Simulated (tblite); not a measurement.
Run report: C5H8Ge, saddle-point search

- system: C5H8Ge
- method: GFN2-xTB saddle search (eigenvector following) and harmonic vibrations, gas phase (tblite 0.8.0)

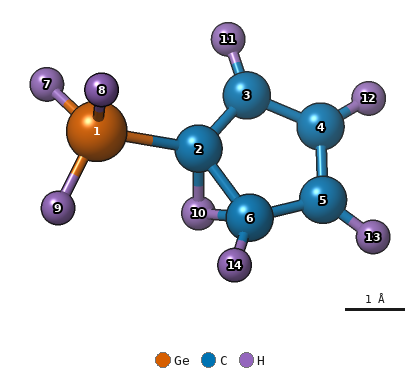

Fig. 1: The input geometry (ball-and-stick view, seen at a tilt; atoms are numbered from 1 in the order of the input). Sticks mark near contacts.

**The input**
```
{"job": {"xc": "GFN2-xTB", "basis": "xTB", "kind": "saddle"}, "charge": 0, "multiplicity": 1}
Ge    -0.566195     0.492114     2.115678
C     -0.196480     0.086923     0.261283
C     -0.414583     0.892001    -0.870952
C      0.244459     0.348585    -1.958398
C      0.917116    -0.806120    -1.574760
C      0.677530    -1.038145    -0.223110
H     -1.901725     1.142900     2.269985
H      0.466041     1.398593     2.699839
H     -0.567851    -0.780167     2.904320
H     -0.581300    -1.108616     0.003424
H     -1.009622     1.788598    -0.872866
H      0.233946     0.754848    -2.953969
H      1.518151    -1.425951    -2.214563
H      1.180511    -1.745563     0.414089
```

The first line tells a small driver script what to run in tblite; the rest is the geometry in Å.

Command:
```bash
OMP_NUM_THREADS=1 python <driver script> task.json out
```

**Log**
```
step      E/eV     max force
  0    -451.99307   0.0368
  1    -451.99316   0.0067
  2    -451.99317   0.0000
lowest wavenumbers (cm-1): -1094.4 77.3 153.2 170.8 335.4 503.3
```

**Trajectory as extended XYZ (Å, eV, eV/Å), 3 frames, from step=0 to step=2**
```
14
Properties=species:S:1:pos:R:3:forces:R:3 step=0 energy=-451.99307
Ge   -0.5662    0.4921    2.1157    0.0060  -0.0070  -0.0260
C    -0.1965    0.0869    0.2613    0.0010   0.0280   0.0090
C    -0.4146    0.8920   -0.8710    0.0100   0.0100   0.0190
C     0.2445    0.3486   -1.9584   -0.0170   0.0000   0.0010
C     0.9171   -0.8061   -1.5748    0.0030   0.0150   0.0040
C     0.6775   -1.0381   -0.2231   -0.0340  -0.0010   0.0140
H    -1.9017    1.1429    2.2700    0.0080   0.0070  -0.0040
H     0.4660    1.3986    2.6998   -0.0100  -0.0010   0.0070
H    -0.5679   -0.7802    2.9043    0.0060   0.0010   0.0010
H    -0.5813   -1.1086    0.0034    0.0110  -0.0280  -0.0130
H    -1.0096    1.7886   -0.8729    0.0020  -0.0100   0.0000
H     0.2339    0.7548   -2.9540    0.0030  -0.0030  -0.0100
H     1.5182   -1.4260   -2.2146    0.0030  -0.0030  -0.0050
H     1.1805   -1.7456    0.4141    0.0080  -0.0070   0.0030
14
Properties=species:S:1:pos:R:3:forces:R:3 step=1 energy=-451.99316
Ge   -0.5654    0.4918    2.1143   -0.0030   0.0010   0.0040
C    -0.1975    0.0809    0.2622    0.0010  -0.0010  -0.0010
C    -0.4215    0.8865   -0.8693    0.0000   0.0000   0.0000
C     0.2387    0.3480   -1.9578    0.0010  -0.0010   0.0010
C     0.9220   -0.8013   -1.5745   -0.0010   0.0010   0.0000
C     0.6858   -1.0360   -0.2233    0.0000   0.0010   0.0000
H    -1.8860    1.1750    2.2568    0.0060  -0.0030   0.0000
H     0.4798    1.3764    2.7093   -0.0030  -0.0020  -0.0010
H    -0.5985   -0.7793    2.9049    0.0000   0.0040  -0.0020
H    -0.5767   -1.1129    0.0053   -0.0010   0.0000   0.0000
H    -1.0246    1.7774   -0.8698    0.0010  -0.0010   0.0000
H     0.2248    0.7528   -2.9542    0.0000   0.0000   0.0000
H     1.5261   -1.4168   -2.2160    0.0000   0.0000   0.0000
H     1.1931   -1.7424    0.4120    0.0000   0.0000   0.0000
14
Properties=species:S:1:pos:R:3:forces:R:3 step=2 energy=-451.99317
Ge   -0.5655    0.4918    2.1143    0.0000   0.0000   0.0000
C    -0.1974    0.0808    0.2623    0.0000   0.0000   0.0000
C    -0.4217    0.8863   -0.8693    0.0000   0.0000   0.0000
C     0.2386    0.3480   -1.9578    0.0000   0.0000   0.0000
C     0.9221   -0.8012   -1.5745    0.0000   0.0000   0.0000
C     0.6859   -1.0360   -0.2233    0.0000   0.0000   0.0000
H    -1.8853    1.1756    2.2565    0.0000   0.0000   0.0000
H     0.4799    1.3757    2.7095    0.0000   0.0000   0.0000
H    -0.5994   -0.7789    2.9049    0.0000   0.0000   0.0000
H    -0.5765   -1.1132    0.0053    0.0000   0.0000   0.0000
H    -1.0249    1.7771   -0.8697    0.0000   0.0000   0.0000
H     0.2246    0.7528   -2.9542    0.0000   0.0000   0.0000
H     1.5262   -1.4165   -2.2161    0.0000   0.0000   0.0000
H     1.1934   -1.7422    0.4120    0.0000   0.0000   0.0000
```

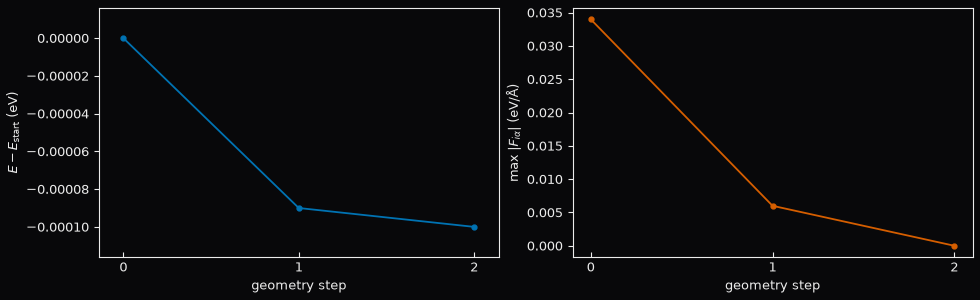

Fig. 2: Progress of the saddle-point search, step by step (steps are counted from 0).

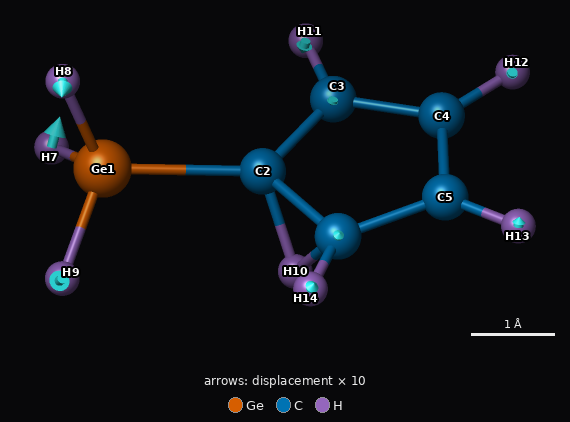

Fig. 3: The starting structure with the displacements as teal arrows, magnified 10 times (ball-and-stick view, seen at a tilt). The two geometries are laid on each other by the best rigid fit. The energy falls by next to nothing (0.0 eV) in 2 geometry steps. The largest force component goes from 0.034 to under 0.0001 eV/Å. The atom that moves furthest after the best rigid fit is H7 (0.039 Å). Largest moves by element: H 0.039 Å, C 0.009 Å, Ge 0.002 Å. Distances before and after: C6–H10 1.281 → 1.285 Å. (Atoms are counted from 1 in the order of the input.)

**Key numbers**

| quantity | value |
| --- | --- |
| outcome | converged |
| total energy | −451.9932 eV |
| point group | C1 |
| hardware | 1 CPU thread, shared host |
| wall time | 1.8 s |
| peak memory | 0.19 GiB |

Hardware: one thread of Arm Neoverse V1. The machine was shared with other jobs.
